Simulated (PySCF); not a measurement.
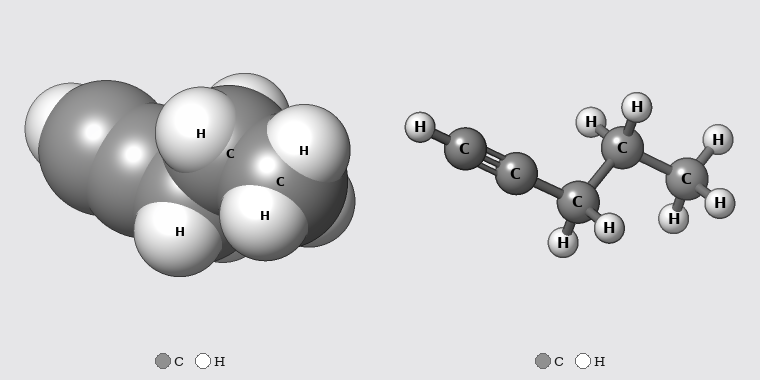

Both panels show the same species.

Describe the molecule.

Formula C₅H₈. Its SMILES string is `C#CCCC`. It has no ring. Among its groups: alkyne. The point group is Cs. Coordination: 2 C linear; 3 C tetrahedral.

More results for the same structure follow; atom numbers are the same in all pictures, views and colours differ. The computed structure is the end point of a PBE0-D3(BJ)/def2-TZVP optimisation. No frequency run is at hand to confirm it as a minimum.

**Shape**

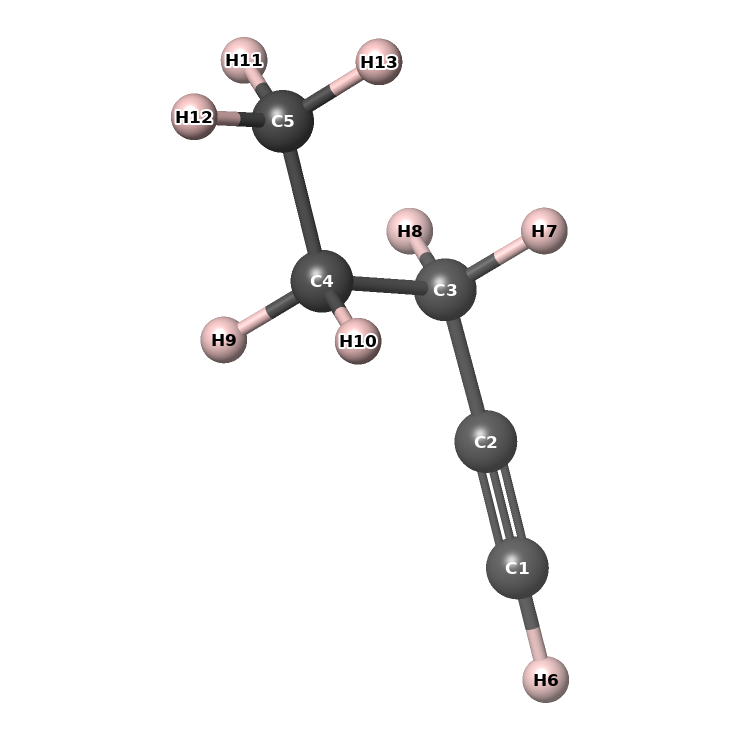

Atoms carry their numbers in the input. No frequency run is at hand to confirm it as a minimum.

Give the bond lengths.

```
  bond  length (Å)   order
 C1–C2       1.201  triple
 C1–H6       1.064  single
 C2–C3       1.452  single
 C3–C4       1.529  single
 C3–H7       1.096  single
 C3–H8       1.096  single
 C4–C5       1.518  single
 C4–H9       1.094  single
C4–H10       1.094  single
C5–H11       1.094  single
C5–H12       1.092  single
C5–H13       1.094  single
```

**Levels of theory compared**

No frequency run is at hand to confirm it as a minimum. Program: PySCF 2.14.0.

Tabulate dipole (D), HOMO energy (eV), HOMO–LUMO gap (eV) at these levels: B97-2/pcSseg-2; CAM-B3LYP/aug-cc-pVTZ; KT3/pcSseg-2; PBE0/aug-cc-pVTZ; PBE0/pcSseg-2; WP04/pcSseg-2 in chloroform (IEF-PCM); ωB97X-D/aug-cc-pVTZ; ωB97X-D/pcSseg-2; ωB97X-D/pcSseg-2 in chloroform (IEF-PCM).

```
                                   level  dipole (D)  HOMO energy (eV)  HOMO–LUMO gap (eV)
                          B97-2/pcSseg-2        0.91             −7.40                7.99
                   CAM-B3LYP/aug-cc-pVTZ        0.89             −9.04                9.30
                            KT3/pcSseg-2        0.92             −6.45                6.13
                        PBE0/aug-cc-pVTZ        0.92             −7.66                7.58
                           PBE0/pcSseg-2        0.92             −7.67                8.22
   WP04/pcSseg-2 in chloroform (IEF-PCM)        1.08             −8.78                7.90
                     ωB97X-D/aug-cc-pVTZ        0.90             −9.54               10.40
                        ωB97X-D/pcSseg-2        0.91             −9.55               11.80
ωB97X-D/pcSseg-2 in chloroform (IEF-PCM)        1.12             −9.66               12.06
```

**Polarisability**

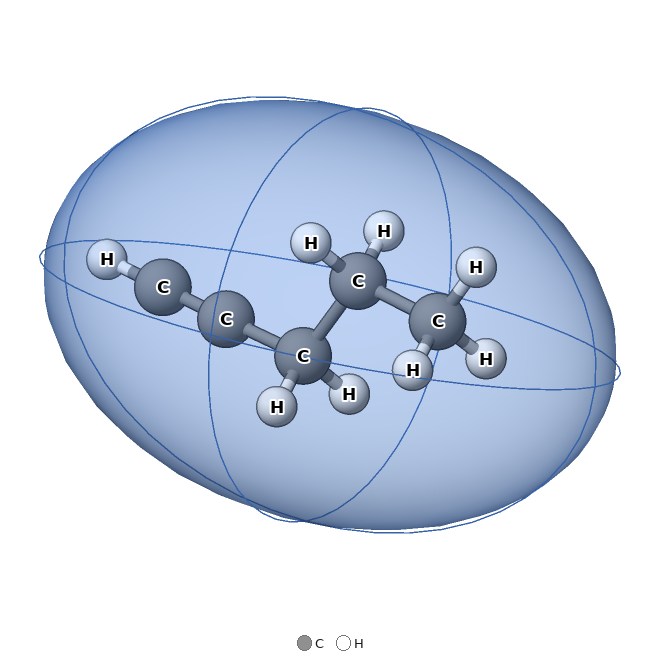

The ellipsoid shows the static dipole polarisability: its half-axes are proportional to the principal values. No frequency run is at hand to confirm it as a minimum. Method: PBE0/aug-cc-pVTZ (PySCF 2.14.0).

Give the principal values, the mean and the anisotropy.

Answer. Principal values 49.5, 52.9, 83.4 bohr³; mean 61.9 bohr³ (9.18 Å³); anisotropy 32.3 bohr³, so the longest axis is 1.68 times the shortest.

**NMR shielding**

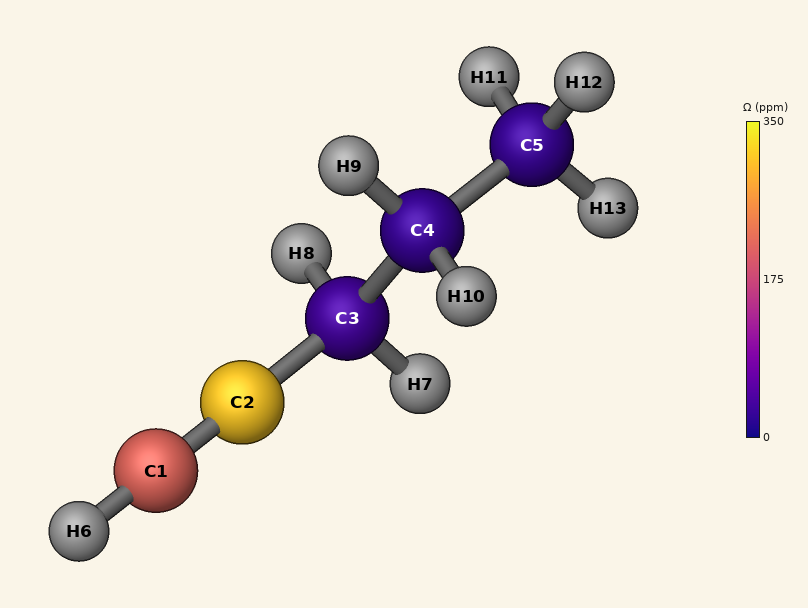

The C atoms are coloured by the span of their shielding tensor. No frequency run is at hand to confirm it as a minimum. Level of theory: GIAO ωB97X-D/pcSseg-2 NMR shielding, non-relativistic, IEF-PCM chloroform (PySCF 2.14.0). Principal shieldings σ11 ≤ σ22 ≤ σ33, span Ω = σ33 − σ11, skew κ = 3(σiso − σ22)/Ω.

Which C atom has the most anisotropic shielding?

Answer. C2, with a span of 311 ppm.

Give the shielding tensors of the C atoms.

```tsv
atom	σ11	σ22	σ33	σiso	Ω	κ
C1	39.3	39.8	255.3	111.5	215.9	1.00
C2	−14.3	−7.8	297.1	91.7	311.3	0.96
C3	145.6	161.2	183.3	163.4	37.7	0.18
C4	144.0	157.8	173.8	158.5	29.8	0.07
C5	159.1	163.4	188.1	170.2	29.0	0.71
```

Shieldings and span in ppm.

**Charges**

The questions are on Hirshfeld charges. No frequency run is at hand to confirm it as a minimum. Properties computed with PBE0/pcSseg-2, gas phase (PySCF 2.14.0).

Give the Hirshfeld charges atom by atom.

```tsv
atom	value (e)
C1	−0.13
C2	−0.04
C3	−0.06
C4	−0.07
C5	−0.12
H6	0.09
H7	0.06
H8	0.06
H9	0.04
H10	0.04
H11	0.04
H12	0.05
H13	0.04
```

Time and hardware: 10 timed runs behind this (inputs of 13 atoms) took 58 s to 4.7 min of wall time each (median 82 s), on 2 threads of Intel Xeon at 2.5 GHz. Among them: WP04/pcSseg-2 NMR shielding, 58 s; KT3/pcSseg-2 NMR shielding, 78 s; wB97X-D/pcSseg-2 NMR shielding (2 runs), 77 to 82 s each; TDDFT PBE0/aug-cc-pVTZ, 1.9 min; TDDFT CAM-B3LYP/aug-cc-pVTZ, 2.1 min; TDDFT wB97X-D/aug-cc-pVTZ, 4.7 min. The times give a sense of scale, and aren't a controlled comparison. The hosts were shared with other jobs.
